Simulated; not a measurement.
Single-point calculation, with input and output: Co

The run: single-point calculation of Co (4 atoms in the cell). Method and program: DFT LDA, scalar-relativistic, plane waves, PAW, spin-polarised.

It belongs to a series of runs on one base structure; here: ferromagnetic, doubled cell. Figures and captions count atoms from 1; the log counts them from 0 in places.

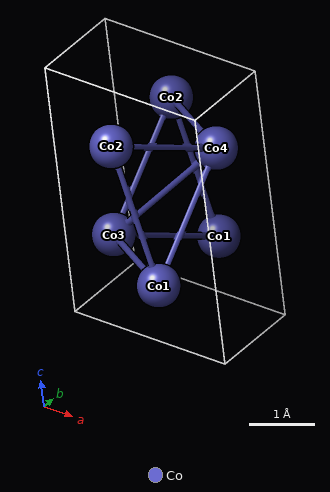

Fig. 1: The structure as given in the input (ball-and-stick view of the reduced cell, seen slightly off an axis; atoms are numbered from 1 in the order of the input). Near neighbours in the crystal (not all of them lie inside the picture): Co has 12 Co at 2.50 to 2.51 Å.

## The input
```yaml
crystal:
  lattice:
    - [2.5100012721, 0.0, 0.0]
    - [-1.255000636, 2.1737248651, 4.0712220633]
    - [0.0, 0.0, 8.1424441266]
  atoms:
    - { symbol: Co, position: [0.3333333333, 0.6666666667, 0.0416666667], spin: 1.5 }
    - { symbol: Co, position: [0.6666666667, 0.3333333333, 0.9583333333], spin: 1.5 }
    - { symbol: Co, position: [0.3333333333, 0.6666666667, 0.5416666667], spin: 1.5 }
    - { symbol: Co, position: [0.6666666667, 0.3333333333, 0.4583333333], spin: 1.5 }
basis:
  ecutwfc: 420
  ecutrho_ratio: 4
kpoints:
  mp_grid: { grid: [16, 16, 16] }
hamiltonian:
  xc: lda
scf:
  occupations: { method: gaussian, width: 0.05 }
output:
  forces: true
  stress: true
  eigenvalues: true
  populations: true
magnetization:
  spin_polarized: true
```

Machine: 4 threads of Arm Neoverse V2, 24 GiB of memory available, shared host.

Launched with:
```bash
dft run input.yaml --threads 4 --pin off --max-ram 9216MiB --backend cpu --events-out ev --progress --plain --runs-dir out
```

## Log
```
Engine: dft, aarch64-unknown-linux-gnu
Pseudopotentials: kind: paw
Pseudopotential: Co, paw, valence charge 17, recommended cutoff 420 eV (normal), Co.paw
Functional definition: SPW92
  exchange = slater_x
  correlation = pw_c
Crystal: 4 atoms, lattice volume = 44.426 Å³
Basis set: ecut = 420 eV, 847 PW (Γ)
Bands: 45, of which v1, the nominal top of the filled ones, is band 34 counted from 1 (33 counted from 0)
Symmetry: 16 space group operations
Space group: P63/mmc (ITA 194), of the structure as read, at distance tolerance 3.5e-5 Å
Magnetic group: BNS 194.263 (UNI 1493), of the structure as read, at distance tolerance 3.5e-5 Å
k-points: 621 of 4096
Non-local potential: Co, projectors of the file, l = 0: 3, l = 1: 2, l = 2: 3, l = 3: 1
PAW form: soft (Blöchl's): semilocal exchange-correlation on the pseudo side does not see the compensation charge
PAW frozen core: Co, regenerated for the run's functional, and the local potential with it (the file was generated under x = pbe(κ = 0.804, μ = 0.2195149727645171), c = pbe(β = 0.06672455060314922))
PAW one-centre angular grid: Co, 590 points (default); XC on 64 Gauss nodes
Initial density: superposition of atomic densities (chi_scale 0.1, normalization cell)
Starting moments: Σ|m| = 6 μB on 4 of 4 sites
Initial wavefunctions: pseudopotential atomic-orbital guess
Functional: x = slater, c = lda
SCF iter   1: F=—  HF=-20249.909652 eV  |F-HF|=—  |Δ(HF+E_count)|=         —  Δρ=1.34e-1 (↑1.60e-2 ↓1.34e-1)  dr2=5.42e0  dr2_m=1.51e0  M=6.612 μB ∫|m|=6.835 μB  β_m=0.30  ethr=3.10e-3  ⟨swp⟩=5.5  Hψ=182188  notcnv=0  defer=206
Mixer restart at iter 1: flushing history
preconditioner: auto → Kerker (q_TF=auto, 2.929 Å⁻¹)  [metal: Δε(μ)=0.001 eV  Ē_g=7.994 eV  σ=0.050 eV  W_gap=0.01  n_scr=20 (ndim 8)  ℏωp=33.4 eV  f_vac=0.000  D(μ)=3.69/eV (n_scr^D=38)]
spin=Collinear: Kerker preconditioning applied to the charge; magnetization (m = ρ↑ − ρ↓) channel mixes plain (no charge-response kernel on spin).
SCF iter   2: F=—  HF=-20248.120108 eV  |F-HF|=—  |Δ(HF+E_count)|=    1.79e0  Δρ=6.81e-2 (↑3.85e-2 ↓6.81e-2)  dr2=3.46e-1  dr2_m=1.14e0  M=6.739 μB ∫|m|=7.035 μB  β_m=0.42  ethr=3.10e-3  ⟨swp⟩=2.1  Hψ=94354  notcnv=0  defer=4606
SCF iter   3: F=—  HF=-20249.573807 eV  |F-HF|=—  |Δ(HF+E_count)|=    1.45e0  Δρ=2.42e-2 (↑2.42e-2 ↓1.47e-2)  dr2=2.18e-2  dr2_m=1.51e-1  M=6.543 μB ∫|m|=6.928 μB  β_m=0.53  ethr=5.09e-4  ⟨swp⟩=2.3  Hψ=86399  notcnv=0  defer=4606
SCF iter   4: F=—  HF=-20250.500135 eV  |F-HF|=—  |Δ(HF+E_count)|=   9.26e-1  Δρ=1.59e-2 (↑1.59e-2 ↓6.92e-3)  dr2=1.42e-1  dr2_m=8.92e-3  M=6.427 μB ∫|m|=6.865 μB  β_m=0.77  ethr=3.20e-5  ⟨swp⟩=2.1  Hψ=107939  notcnv=0  defer=4606
SCF iter   5: F=—  HF=-20250.734647 eV  |F-HF|=—  |Δ(HF+E_count)|=   2.35e-1  Δρ=3.19e-3 (↑1.77e-3 ↓3.19e-3)  dr2=2.21e-3  dr2_m=7.66e-4  M=6.343 μB ∫|m|=6.813 μB  β_m=0.88  ethr=3.20e-5  ⟨swp⟩=2.2  Hψ=110520  notcnv=0  defer=4563
SCF iter   6: F=—  HF=-20250.738145 eV  |F-HF|=—  |Δ(HF+E_count)|=   3.50e-3  Δρ=1.52e-3 (↑1.52e-3 ↓7.91e-4)  dr2=1.86e-3  dr2_m=7.88e-5  M=6.354 μB ∫|m|=6.826 μB  β_m=0.94  ethr=3.25e-6  ⟨swp⟩=2.0  Hψ=113778  notcnv=0  defer=4677
SCF iter   7: F=—  HF=-20250.738242 eV  |F-HF|=—  |Δ(HF+E_count)|=   9.70e-5  Δρ=2.29e-4 (↑2.29e-4 ↓1.01e-4)  dr2=2.84e-5  dr2_m=5.56e-6  M=6.352 μB ∫|m|=6.826 μB  β_m=0.97  ethr=2.74e-6  ⟨swp⟩=2.0  Hψ=72538  notcnv=0  defer=4609
SCF iter   8: F=—  HF=-20250.738238 eV  |F-HF|=—  |Δ(HF+E_count)|=   3.16e-6  Δρ=8.91e-5 (↑7.58e-5 ↓8.91e-5)  dr2=6.82e-6  dr2_m=3.74e-8  M=6.352 μB ∫|m|=6.826 μB  β_m=0.99  ethr=4.18e-8  ⟨swp⟩=2.0  Hψ=78117  notcnv=0  defer=4604
SCF iter   9: F=—  HF=-20250.738238 eV  |F-HF|=—  |Δ(HF+E_count)|=   5.60e-7  Δρ=1.51e-5 (↑1.51e-5 ↓6.40e-6)  dr2=9.38e-8  dr2_m=1.60e-8  M=6.352 μB ∫|m|=6.826 μB  β_m=0.99  ethr=1.00e-8  ⟨swp⟩=2.0  Hψ=73067  notcnv=0  defer=4606
SCF iter  10: F=-20250.738238 eV  HF=-20250.738238 eV  |F-HF|=1.22e-8  |Δ(HF+E_count)|=   1.29e-8  Δρ=4.83e-6 (↑4.83e-6 ↓2.20e-6)  dr2=1.21e-8  dr2_m=1.02e-9  M=6.352 μB ∫|m|=6.826 μB  ethr=1.38e-10  ⟨swp⟩=6.1  Hψ=221763  notcnv=0
SCF 1 converged in 10 iterations: F = -20250.738238 eV  dr2 = 1.21e-8
  greatest PAW one-centre occupation: 1.002 electrons in one spin orbital (limit 2), on the Co atom at site 3 (counted from 0), in its partial waves of l = 1
```

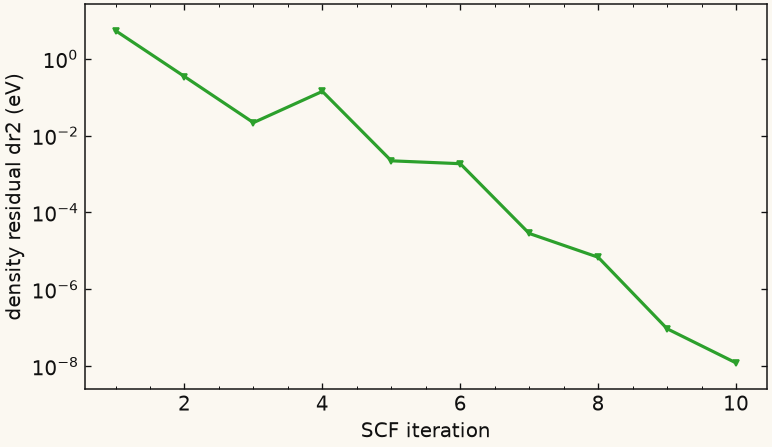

Fig. 2: Convergence of the self-consistent field: density residual dr2 against the SCF iteration. The residual comes down, with one marked jump up, by a factor of about 7, at step 4.

```
SCF converged after 10 iterations
Magnetization: 6.3520 μB (37.1760 up, 30.8240 down)
Absolute magnetization: 6.8279 μB (∫|ρ↑−ρ↓|, with the PAW one-centre terms)
Spin contamination: 0.0810 ħ² per cell (⟨S²⟩ above its minimum at these occupations)
Per-site moments (μB) at R_I (Å): [(1.6430611527522114, 1.0307340589577956), (1.6430611527522114, 1.0307340589577956), (1.6430611527522112, 1.0307340589577956), (1.6430611527522117, 1.030734058957796)]
Free energy (F): -20250.738238 eV
Harris-Foulkes:  -20250.738238 eV  (|F-HF|=1.22e-8)
Internal energy: -20250.733892 eV  (E = F + TS)
E sigma→0 (E₀):  -20250.736065 eV
Entropy (-TS):   -0.004346 eV (-1.087 meV/atom)
Fermi energy:    17.710512 eV
--- Per-component energies (eV) ---
  E_band       = -1021.115754
  E_kinetic    = 1812.091089
  E_local      = -11480.249815  (includes V_loc(G=0)·N_el)
  E_nonlocal   = 1836.928279
  E_hartree    = 4789.940654
  E_xc         = -628.878045
  E_vxc        = -816.386699  (∫ρ·V_xc dr)
  E_paw        = -5808.324999  (= ΣΔE_a)
  E_vpaw       = -1953.393562  (= ΣTr[D̂ρ^β])
  E_aug_tail   = 0.000125  (compensation charges beyond the density's cutoff)
  E_ewald      = -10773.914183
  E_core_change = 1.673002  (= ΣΔE_core)
  E_smearing   = -0.004346  (= −TS)
  E_closure    = -0.000000  (closes the sum)
  Σ components = -20250.738238   (vs F -20250.738238, Δ=0.00e0)
--- Forces (eV/Å), atoms counted from 1 ---
  atom   1  Co    -0.00000000    -0.00240109     0.00000000
  atom   2  Co     0.00000000     0.00240109    -0.00000000
  atom   3  Co    -0.00000000    -0.00240109     0.00000000
  atom   4  Co     0.00000000     0.00240109    -0.00000000
  max |Σ_I F_I| component: 4.34e-19 eV/Å
--- Stress (GPa, compression-positive) ---
      -21.989418       0.000000       0.000000
        0.000000     -21.691860      -0.000000
        0.000000      -0.000000     -23.006441
  P = ⅓ Tr σ = -22.2292 GPa (-222.292 kbar)
--- Band table (eV; the first three rows and the last of 1242) ---
  k-point 0 ↑: bands = ["-77.4345", "-77.3818", "-77.3752", "-77.3752", "-41.2255", "-41.2042", "-41.2042", "-40.9970", "-40.9970", "-40.9908", "-40.9908", "-40.9579", "-40.9572", "-40.9151", "-40.9131", "-40.9124", "8.8143", "12.6728", "12.8575", "12.8575", "14.0849", "14.0849", "15.2006", "15.2440", "15.2451", "15.5486", "15.5497", "15.9081", "15.9090", "16.0328", "16.0328", "16.7262", "16.7262", "16.9880", "16.9889", "17.2102", "17.2102", "17.5164", "19.2150", "19.2150", "23.8002", "24.7405", "24.7405", "35.5044", "35.5044"]
  k-point 1 ↑: bands = ["-77.4340", "-77.3817", "-77.3764", "-77.3747", "-41.2238", "-41.2048", "-41.1990", "-41.0019", "-40.9938", "-40.9928", "-40.9867", "-40.9593", "-40.9585", "-40.9166", "-40.9143", "-40.9135", "8.8579", "12.6919", "12.8151", "12.9093", "14.0531", "14.1288", "15.1439", "15.2568", "15.2913", "15.5382", "15.5599", "15.9002", "15.9044", "15.9344", "16.1326", "16.5301", "16.7290", "16.8526", "16.9919", "17.1884", "17.2010", "17.7709", "18.8808", "19.3219", "23.8685", "24.8588", "25.0449", "35.1815", "35.9317"]
  k-point 2 ↑: bands = ["-77.4323", "-77.3815", "-77.3784", "-77.3746", "-41.2188", "-41.2012", "-41.1894", "-41.0084", "-40.9957", "-40.9888", "-40.9817", "-40.9653", "-40.9603", "-40.9241", "-40.9172", "-40.9150", "8.9882", "12.7486", "12.7774", "12.9712", "14.0310", "14.1854", "15.0624", "15.2941", "15.3379", "15.5000", "15.5932", "15.8421", "15.8677", "15.8964", "16.2277", "16.2826", "16.3443", "16.8923", "17.0025", "17.1331", "17.1663", "18.1533", "18.3135", "19.3401", "24.0752", "25.2025", "25.8396", "34.9665", "35.4032"]
  k-point 620 ↓: bands = ["-75.4450", "-75.4450", "-75.4321", "-75.4321", "-39.3483", "-39.3483", "-39.3065", "-39.3065", "-39.1709", "-39.1709", "-39.1430", "-39.1430", "-39.0990", "-39.0990", "-39.0880", "-39.0880", "13.7041", "13.7041", "14.2427", "14.2427", "15.2221", "15.2221", "15.2782", "15.2782", "16.9037", "16.9037", "17.0718", "17.0718", "18.0325", "18.0325", "18.5224", "18.5224", "18.9180", "18.9180", "19.0046", "19.0046", "19.5585", "19.5585", "21.4206", "21.4206", "26.3591", "26.3591", "26.5217", "26.5217", "33.3657"]
--- Löwdin populations: 4 sites ---
  site symbol       q [e]    m [muB]
     0     Co     16.7858     1.6410
     1     Co     16.7858     1.6410
     2     Co     16.7858     1.6410
     3     Co     16.7858     1.6410
  spilling = 0.012598 (of n_electrons = 68.000000)
```

## File populations.tsv
```
# site	symbol	l	j	q_up	q_dn
# orbitals = lowdin
# n_electrons = 68.000000
# spilling = 0.012598
0	Co	0_3S	-	0.994245	0.994535
0	Co	0_4S	-	0.460238	0.492096
0	Co	1_3P	-	2.998812	2.998678
0	Co	2_3D	-	4.760098	3.087131
1	Co	0_3S	-	0.994245	0.994535
1	Co	0_4S	-	0.460238	0.492096
1	Co	1_3P	-	2.998812	2.998678
1	Co	2_3D	-	4.760098	3.087131
2	Co	0_3S	-	0.994245	0.994535
2	Co	0_4S	-	0.460238	0.492096
2	Co	1_3P	-	2.998812	2.998678
2	Co	2_3D	-	4.760098	3.087131
3	Co	0_3S	-	0.994245	0.994535
3	Co	0_4S	-	0.460238	0.492096
3	Co	1_3P	-	2.998812	2.998678
3	Co	2_3D	-	4.760098	3.087131
```

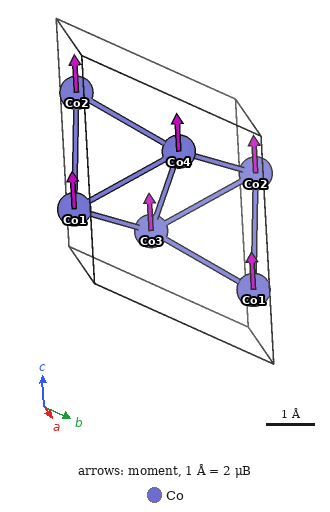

Fig. 3: Magnetic moments of the sites as pink arrows (ball-and-stick view of the reduced cell, seen slightly off an axis; atoms are numbered from 1 in the order of the input); small moments hardly show. The run is collinear, so the axis drawn is arbitrary. Site moments: all 4 Co atoms (1.64 μB). They are counted near the atoms and needn't add up to the moment of the cell.

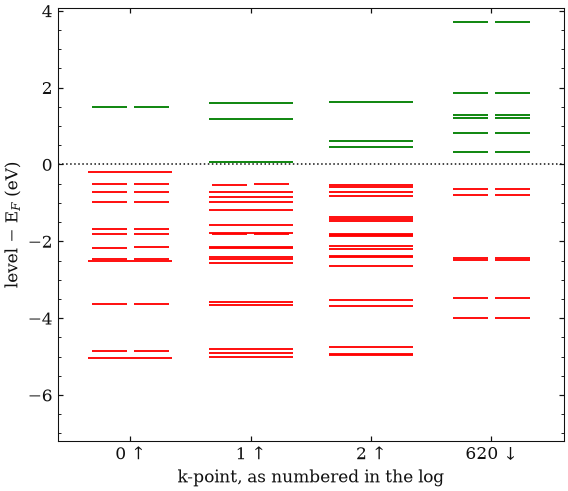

Fig. 4: Kohn–Sham levels near the Fermi level (dotted) at the few k-points that the log prints; levels within 0.02 eV of each other stand side by side. The system is metallic on the full mesh.

## Summary

```tsv
quantity	value
outcome	converged
space group (tolerance 0.01 Å)	P6₃/mmc (194)
electrons treated	68
free energy	−20250.7382 eV
Fermi energy	17.711 eV
gap on the k-point mesh	none (metallic)
net moment of the cell	6.35 μB
integrated absolute moment	6.83 μB
pressure	−22.23 GPa
largest force (length of the vector)	0.002 eV/Å
wall time	66 s (CPU time 4.2 min)
peak memory	1.8 GiB
```

## Notes

The cell is under a tension of 22 GPa at this level, so it is not at its equilibrium volume.
